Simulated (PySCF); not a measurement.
# MnI4 (-2): ligand-field states

What do calculations give for the ligand-field states of MnI4 (-2)?

Programs: PySCF 2.14.0, with routines of our own; each step states its level. All values are computed. Atoms count from 0.

## Step 1: The starting structure

5 atoms, charge -2, states of the metal's open shell are computed; geometry from: model geometry, bond lengths from ionic radii.

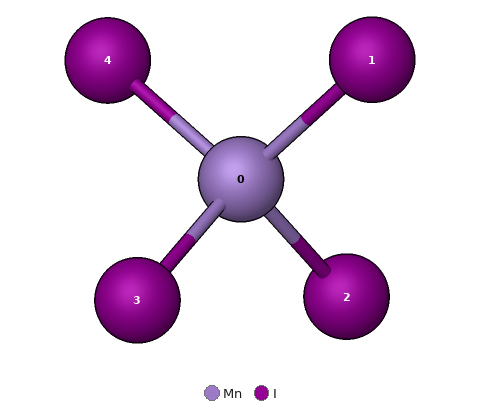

The starting geometry (manganese light purple, iodine purple); sticks join atoms by distance alone.

## Step 2: Ligand-field states: state-averaged CASSCF in water

The job: settings as JSON, then the geometry in Å.

```
{"job": {"kind": "lf", "basis": {"metal": "x2c-TZVPall", "ligand": "x2c-SVPall"}, "nevpt": true, "solvent": "water"}, "charge": -2, "metal": "Mn", "open_shell": "d5"}
Mn     0.000000     0.000000     0.000000
I      1.599260     1.599260     1.599261
I     -1.599260    -1.599260     1.599261
I     -1.599260     1.599260    -1.599261
I      1.599260    -1.599260    -1.599261
```

Method: state-averaged CASSCF of the metal d shell, SC-NEVPT2 on the averaged canonical orbitals, state-interaction spin-orbit coupling.

Launch:

```sh
$ OMP_NUM_THREADS=1 python lf_run.py task.json out
```

This one command runs all jobs of the session in turn.

The program printed:

```text
basis functions 192, electrons 239, active (5e, 5o)
stage 1: DIIS on the effective Fock matrix, level shift 0.30
cycle   1  E = -29598.1473785896  dE = -2.960e+04  max|g| = 3.235e+00
cycle   2  E = -29600.6625900275  dE = -2.515e+00  max|g| = 4.293e+00
cycle   3  E = -29602.0658066386  dE = -1.403e+00  max|g| = 2.803e+00
cycle   4  E = -29605.5421032505  dE = -3.476e+00  max|g| = 5.030e-01
cycle   5  E = -29606.0013476080  dE = -4.592e-01  max|g| = 1.362e-01
cycle   6  E = -29606.0188403663  dE = -1.749e-02  max|g| = 5.562e-02
cycle   7  E = -29606.0116989901  dE =  7.141e-03  max|g| = 8.887e-02
cycle   8  E = -29605.9382729722  dE =  7.343e-02  max|g| = 1.846e-01
cycle   9  E = -29605.5762559554  dE =  3.620e-01  max|g| = 5.194e-01
cycle  10  E = -29604.7391792132  dE =  8.371e-01  max|g| = 1.049e+00
cycle  11  E = -29602.5085393649  dE =  2.231e+00  max|g| = 1.848e+00
cycle  12  E = -29600.1138070833  dE =  2.395e+00  max|g| = 2.507e+00
cycle  13  E = -29599.1183969049  dE =  9.954e-01  max|g| = 2.832e+00
cycle  14  E = -29598.9977050228  dE =  1.207e-01  max|g| = 2.866e+00
cycle  15  E = -29599.1874680901  dE = -1.898e-01  max|g| = 2.796e+00
stage 2: quasi-Newton rotations from the point of smallest gradient
cycle  17  E = -29606.0260916021  dE = -7.251e-03  max|g| = 4.913e-02
cycle  18  E = -29606.0269306917  dE = -8.391e-04  max|g| = 1.801e-02
cycle  19  E = -29606.0270775615  dE = -1.469e-04  max|g| = 8.908e-04
cycle  20  E = -29606.0270811821  dE = -3.621e-06  max|g| = 2.343e-04
cycle  21  E = -29606.0270814255  dE = -2.433e-07  max|g| = 6.344e-05
cycle  22  E = -29606.0270814336  dE = -8.105e-09  max|g| = 1.234e-05
cycle  23  E = -29606.0270814342  dE = -6.257e-10  max|g| = 2.595e-06
converged average energy = -29606.0270814342

 mult deg   label        CASSCF/cm-1   NEVPT2/cm-1
   6   1   6A1                 0.0           0.0
   4   3   4T1             29281.8       26186.5
   4   3   4T2             29568.0       26904.3
   4   1   4A1             29752.0       27195.4
   4   2   4E              29811.5       27233.6
   4   3   4T1             34842.0       30897.0
   4   3   4T2             36790.1       32129.4
   4   2   4E              37174.6       32662.6
   2   3   2T2             41830.2       38395.8
   2   1   2A2             41942.8       38733.5
   2   3   2T1             42107.9       39018.2
   2   3   2T2             42184.7       39211.5
   2   2   2E              42282.7       39406.4
   2   1   2A1             42404.4       39626.5
   2   3   2T2             46930.5       40654.9
   2   2   2E              47958.9       41887.1
   2   3   2T1             49061.1       43423.0
   4   3   4T1             49815.2       43547.0
   2   1   2A2             49150.2       43698.1
   4   1   4A2             50340.6       44090.5
   4   3   4T2             50212.7       44117.7
   2   3   2T2             49866.0       44427.3
   2   3   2T1             52005.1       46762.6
   2   2   2E              52254.6       47100.7
   2   3   2T1             52370.7       47434.3
   2   1   2A1             53744.4       47817.6
   2   3   2T2             53061.8       48464.9
   2   2   2E              54078.8       48465.4
   2   3   2T1             54101.7       48482.6
   2   3   2T2             54089.2       48603.4
   2   3   2T2             57853.9       50818.7
   2   3   2T1             58057.1       51098.0
   2   1   2A2             58177.9       51388.1
   2   1   2A1             64140.2       55468.2
   2   2   2E              70929.6       61508.6
   2   3   2T2             71053.6       61753.0
   2   2   2E              78271.1       68399.9
   2   3   2T1             78236.5       68427.2
   2   1   2A1             78221.8       68521.0
   2   3   2T2             78309.6       68555.9
   2   3   2T1             95917.6       82089.5
   2   2   2E             103367.7       88527.3
   2   3   2T2            103597.6       88722.8

spin-orbit levels / cm-1
      0.00  x6  6A1 1.00
  26176.59  x2  4T1 1.00
  26179.69  x4  4T1 1.00
  26186.10  x4  4T1 1.00
  26191.81  x2  4T1 1.00
  26886.91  x4  4T2 1.00
  26887.25  x2  4T2 1.00
  26913.25  x4  4T2 1.00
  26922.39  x2  4T2 1.00
  27194.20  x4  4A1 0.98
  27230.64  x2  4E 1.00
  27233.43  x4  4E 0.98
  27234.67  x2  4E 1.00
  30793.73  x2  4T1 0.94 4E 0.05
  30800.58  x4  4T1 0.93 4T2 0.05
  30813.92  x4  4T1 0.95 4T2 0.04
  30852.85  x2  4T1 0.98
  32069.93  x2  4T2 0.99
  32140.17  x4  4T2 0.97
```

Run time: 39 s. Hardware: 1 thread of Arm Neoverse V2, shared host; peak memory 0.64 GiB.

In short:

| quantity | value |
| --- | --- |
| spin-orbit constant ζ | 268 cm⁻¹ |

Powder susceptibility:

| T (K) | χT (cm³ K/mol) | μ(eff) |
| --- | --- | --- |
| 2 | 4.386 | 5.92 |
| 5 | 4.386 | 5.92 |
| 10 | 4.386 | 5.92 |
| 20 | 4.386 | 5.92 |
| 30 | 4.386 | 5.92 |
| 50 | 4.386 | 5.92 |
| 75 | 4.386 | 5.92 |
| 100 | 4.386 | 5.92 |
| 150 | 4.386 | 5.92 |
| 200 | 4.386 | 5.92 |
| 250 | 4.386 | 5.92 |
| 300 | 4.386 | 5.92 |

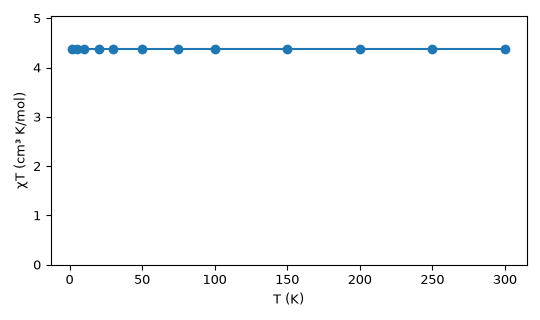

χT against temperature.

The fields below are evaluated on a grid from the run's orbitals.

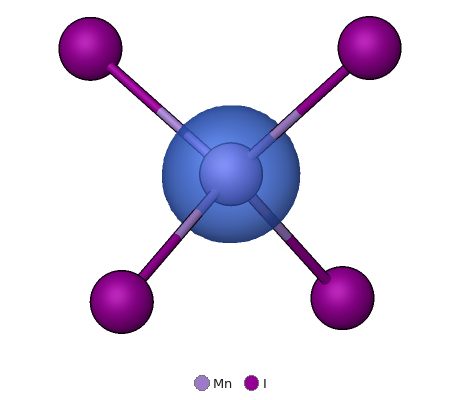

Spin density at ±0.3 e/Å³ (alpha excess blue, beta excess red).

In these pictures sticks join atoms by distance alone, so bonds to metals can be missing or extra.

## Step 3: Ligand-field states: state-averaged CASSCF (bond length × 0.92) in water

The job: settings as JSON, then the geometry in Å.

```
{"job": {"kind": "lf", "basis": {"metal": "x2c-TZVPall", "ligand": "x2c-SVPall"}, "nevpt": true, "solvent": "water", "reuse": true}, "charge": -2, "metal": "Mn", "open_shell": "d5"}
Mn     0.000000     0.000000     0.000000
I      1.471319     1.471319     1.471320
I     -1.471319    -1.471319     1.471320
I     -1.471319     1.471319    -1.471320
I      1.471319    -1.471319    -1.471320
```

Level: state-averaged CASSCF of the metal d shell, SC-NEVPT2 on the averaged canonical orbitals, state-interaction spin-orbit coupling.

The program printed:

```text
basis functions 192, electrons 239, active (5e, 5o)
start from the orbitals of the previous structure
stage 1: DIIS on the effective Fock matrix, level shift 0.30
cycle   1  E = -29602.1576499977  dE = -2.960e+04  max|g| = 4.927e+00
cycle   2  E = -29605.4203025887  dE = -3.263e+00  max|g| = 6.114e-01
cycle   3  E = -29605.5892450287  dE = -1.689e-01  max|g| = 9.076e-01
cycle   4  E = -29605.8553914941  dE = -2.661e-01  max|g| = 2.206e-01
cycle   5  E = -29605.7687638028  dE =  8.663e-02  max|g| = 3.977e-01
cycle   6  E = -29605.2911926221  dE =  4.776e-01  max|g| = 7.991e-01
cycle   7  E = -29605.1956285475  dE =  9.556e-02  max|g| = 8.511e-01
cycle   8  E = -29605.6584015859  dE = -4.628e-01  max|g| = 5.092e-01
cycle   9  E = -29605.9468699301  dE = -2.885e-01  max|g| = 1.428e-01
cycle  10  E = -29605.9581687466  dE = -1.130e-02  max|g| = 1.632e-01
cycle  11  E = -29605.8623719827  dE =  9.580e-02  max|g| = 3.484e-01
cycle  12  E = -29605.6309487107  dE =  2.314e-01  max|g| = 5.785e-01
cycle  13  E = -29605.2847964678  dE =  3.462e-01  max|g| = 7.696e-01
cycle  14  E = -29604.7691511114  dE =  5.156e-01  max|g| = 9.642e-01
cycle  15  E = -29604.0931361458  dE =  6.760e-01  max|g| = 1.123e+00
stage 2: quasi-Newton rotations from the point of smallest gradient
cycle  17  E = -29605.9638251032  dE = -1.696e-02  max|g| = 1.837e-01
cycle  18  E = -29605.9851039549  dE = -2.128e-02  max|g| = 3.573e-02
cycle  19  E = -29605.9864717730  dE = -1.368e-03  max|g| = 3.491e-03
cycle  20  E = -29605.9865405643  dE = -6.879e-05  max|g| = 9.908e-04
cycle  21  E = -29605.9865472945  dE = -6.730e-06  max|g| = 4.481e-04
cycle  22  E = -29605.9865474879  dE = -1.934e-07  max|g| = 7.221e-05
cycle  23  E = -29605.9865475068  dE = -1.884e-08  max|g| = 2.188e-05
cycle  24  E = -29605.9865475075  dE = -7.531e-10  max|g| = 8.647e-06
converged average energy = -29605.9865475075

 mult deg   label        CASSCF/cm-1   NEVPT2/cm-1
   6   1   6A1                 0.0           0.0
   4   3   4T1             27702.4       24063.0
   4   3   4T2             28345.2       25522.2
   4   1   4A1             28739.9       26159.1
   4   2   4E              28836.3       26184.7
   4   3   4T2             35196.1       30271.8
   4   3   4T1             34250.7       30704.2
   4   2   4E              35998.9       31393.6
   2   3   2T2             39575.1       35115.1
   2   1   2A2             39941.5       36155.4
   2   3   2T1             40285.0       36735.1
   2   3   2T2             40486.9       37178.3
   2   2   2E              40690.3       37572.2
   2   1   2A1             40969.6       38118.0
   2   3   2T2             44588.3       38408.9
   2   2   2E              45972.8       39714.0
   4   3   4T1             47937.2       41438.4
   2   3   2T1             47314.9       41540.9
   4   1   4A2             48894.7       42373.1
   2   1   2A2             47697.4       42572.0
   4   3   4T2             48772.6       42660.4
   2   3   2T2             48400.0       42859.5
   2   3   2T1             50056.5       44580.4
   2   2   2E              50592.4       45219.6
   2   1   2A1             51726.0       45532.2
   2   3   2T1             50806.8       45876.4
   2   3   2T2             51921.2       46913.1
   2   2   2E              52470.7       46946.9
   2   3   2T1             52525.4       47000.2
   2   3   2T2             52974.8       48422.9
   2   3   2T2             55653.0       48427.3
   2   3   2T1             56095.5       49038.5
   2   1   2A2             56317.5       49479.6
   2   1   2A1             61724.9       52754.5
   2   2   2E              68415.9       58697.5
   2   3   2T2             68711.5       59242.2
   2   2   2E              75517.9       65108.6
   2   3   2T1             75482.6       65252.8
   2   1   2A1             75526.1       65579.7
   2   3   2T2             75667.2       65597.4
   2   3   2T1             92452.7       77973.3
   2   2   2E              99634.4       84124.1
   2   3   2T2            100034.9       84426.6

spin-orbit levels / cm-1
      0.00  x6  6A1 1.00
  24036.96  x2  4T1 1.00
  24046.31  x4  4T1 1.00
  24068.65  x4  4T1 1.00
  24090.63  x2  4T1 1.00
  25492.26  x4  4T2 1.00
  25494.24  x2  4T2 1.00
  25538.06  x4  4T2 1.00
  25560.04  x2  4T2 1.00
  26157.75  x4  4A1 0.96 4E 0.04
  26181.81  x2  4E 1.00
  26184.81  x4  4E 0.96 4A1 0.04
  26185.59  x2  4E 1.00
  30140.79  x4  4T2 0.83 4T1 0.16
  30145.95  x2  4T2 0.93 4T1 0.06
  30200.58  x4  4T2 0.81 4T1 0.19
  30289.88  x2  4T2 0.89 4T1 0.10
  30576.08  x2  4T1 0.76 4E 0.17 4T2 0.06
  30665.32  x4  4T1 0.75 4T2 0.15 4E 0.10
```

It took 35 s on 1 thread of Arm Neoverse V2, shared host; peak memory 0.63 GiB.

In short:

| quantity | value |
| --- | --- |
| spin-orbit constant ζ | 242 cm⁻¹ |

Powder susceptibility:

| T (K) | χT (cm³ K/mol) | μ(eff) |
| --- | --- | --- |
| 2 | 4.386 | 5.92 |
| 20 | 4.386 | 5.92 |
| 100 | 4.386 | 5.92 |
| 300 | 4.386 | 5.92 |

## Step 4: Ligand-field states: state-averaged CASSCF (bond length × 0.96) in water

The job: settings as JSON, then the geometry in Å.

```
{"job": {"kind": "lf", "basis": {"metal": "x2c-TZVPall", "ligand": "x2c-SVPall"}, "nevpt": true, "solvent": "water", "reuse": true}, "charge": -2, "metal": "Mn", "open_shell": "d5"}
Mn     0.000000     0.000000     0.000000
I      1.535290     1.535290     1.535290
I     -1.535290    -1.535290     1.535290
I     -1.535290     1.535290    -1.535290
I      1.535290    -1.535290    -1.535290
```

Method: state-averaged CASSCF of the metal d shell, SC-NEVPT2 on the averaged canonical orbitals, state-interaction spin-orbit coupling.

The program printed:

```text
basis functions 192, electrons 239, active (5e, 5o)
start from the orbitals of the previous structure
stage 1: DIIS on the effective Fock matrix, level shift 0.30
cycle   1  E = -29604.7157845775  dE = -2.960e+04  max|g| = 3.260e+00
cycle   2  E = -29605.9521522072  dE = -1.236e+00  max|g| = 2.764e-01
cycle   3  E = -29605.9982939203  dE = -4.614e-02  max|g| = 6.916e-02
cycle   4  E = -29605.9796464095  dE =  1.865e-02  max|g| = 9.387e-02
cycle   5  E = -29605.9481126180  dE =  3.153e-02  max|g| = 1.437e-01
cycle   6  E = -29605.9276960815  dE =  2.042e-02  max|g| = 1.665e-01
cycle   7  E = -29605.8841363244  dE =  4.356e-02  max|g| = 2.099e-01
cycle   8  E = -29605.7828234547  dE =  1.013e-01  max|g| = 3.093e-01
cycle   9  E = -29605.0872902450  dE =  6.955e-01  max|g| = 8.134e-01
cycle  10  E = -29603.1228208010  dE =  1.964e+00  max|g| = 1.568e+00
cycle  11  E = -29600.0200688391  dE =  3.103e+00  max|g| = 2.576e+00
cycle  12  E = -29598.9025163877  dE =  1.118e+00  max|g| = 2.876e+00
cycle  13  E = -29599.1856995629  dE = -2.832e-01  max|g| = 2.729e+00
cycle  14  E = -29599.5908927095  dE = -4.052e-01  max|g| = 2.582e+00
cycle  15  E = -29599.8966001686  dE = -3.057e-01  max|g| = 2.470e+00
stage 2: quasi-Newton rotations from the point of smallest gradient
cycle  17  E = -29606.0113984646  dE = -1.310e-02  max|g| = 7.701e-02
cycle  18  E = -29606.0146708216  dE = -3.272e-03  max|g| = 3.823e-02
cycle  19  E = -29606.0151681432  dE = -4.973e-04  max|g| = 1.780e-03
cycle  20  E = -29606.0151814637  dE = -1.332e-05  max|g| = 1.224e-03
cycle  21  E = -29606.0151834752  dE = -2.012e-06  max|g| = 3.578e-04
cycle  22  E = -29606.0151835461  dE = -7.088e-08  max|g| = 4.195e-05
cycle  23  E = -29606.0151835537  dE = -7.592e-09  max|g| = 1.428e-05
cycle  24  E = -29606.0151835540  dE = -3.456e-10  max|g| = 5.555e-06
converged average energy = -29606.0151835540

 mult deg   label        CASSCF/cm-1   NEVPT2/cm-1
   6   1   6A1                 0.0           0.0
   4   3   4T1             28619.0       25293.0
   4   3   4T2             29049.0       26318.3
   4   1   4A1             29316.0       26745.2
   4   2   4E              29393.6       26783.4
   4   3   4T1             34573.1       30796.5
   4   3   4T2             36116.1       31343.4
   4   2   4E              36668.1       32112.4
   2   3   2T2             40901.7       37071.0
   2   1   2A2             41104.3       37660.2
   2   3   2T1             41340.9       38066.2
   2   3   2T2             41466.3       38360.1
   2   2   2E              41608.0       38638.3
   2   1   2A1             41788.4       38976.8
   2   3   2T2             45896.6       39627.9
   2   2   2E              47119.4       40966.6
   4   3   4T1             49009.8       42635.2
   2   3   2T1             48322.5       42640.6
   2   1   2A2             48510.5       43183.1
   4   1   4A2             49715.2       43342.2
   4   3   4T2             49580.0       43460.7
   2   3   2T2             49265.7       43791.7
   2   3   2T1             51166.9       45811.0
   2   2   2E              51534.0       46284.7
   2   3   2T1             51691.3       46752.4
   2   1   2A1             52885.0       46844.5
   2   2   2E              53380.5       47792.8
   2   3   2T1             53415.2       47820.6
   2   3   2T2             52623.1       47928.5
   2   3   2T2             53515.3       48342.5
   2   3   2T2             56910.4       49770.9
   2   3   2T1             57210.7       50195.2
   2   1   2A2             57375.3       50554.5
   2   1   2A1             63107.9       54299.4
   2   2   2E              69851.6       60291.8
   2   3   2T2             70042.1       60653.1
   2   2   2E              77091.1       66977.6
   2   3   2T1             77052.8       67047.3
   2   1   2A1             77054.3       67221.1
   2   3   2T2             77167.3       67252.5
   2   3   2T1             94431.4       80299.0
   2   2   2E             101763.2       86611.3
   2   3   2T2            102065.1       86856.6

spin-orbit levels / cm-1
      0.00  x6  6A1 1.00
  25276.59  x2  4T1 1.00
  25283.75  x4  4T1 1.00
  25293.40  x4  4T1 1.00
  25306.86  x2  4T1 1.00
  26295.66  x4  4T2 1.00
  26296.69  x2  4T2 1.00
  26330.19  x4  4T2 1.00
  26344.73  x2  4T2 1.00
  26744.15  x4  4A1 0.98
  26780.50  x2  4E 1.00
  26783.22  x4  4E 0.98
  26784.42  x2  4E 1.00
  30656.28  x4  4T1 0.83 4T2 0.16
  30667.81  x2  4T1 0.89 4E 0.07 4T2 0.04
  30671.10  x4  4T1 0.88 4T2 0.09
  30726.19  x2  4T1 0.95 4T2 0.04
  31283.78  x2  4T2 0.96 4T1 0.04
  31376.93  x4  4T2 0.91 4T1 0.08
```

It took 35 s on 1 thread of Arm Neoverse V2, shared host; peak memory 0.66 GiB.

Key values:

| quantity | value |
| --- | --- |
| spin-orbit constant ζ | 257 cm⁻¹ |

Powder susceptibility:

| T (K) | χT (cm³ K/mol) | μ(eff) |
| --- | --- | --- |
| 2 | 4.386 | 5.92 |
| 20 | 4.386 | 5.92 |
| 100 | 4.386 | 5.92 |
| 300 | 4.386 | 5.92 |

(Part 1 of 2 ends here.)
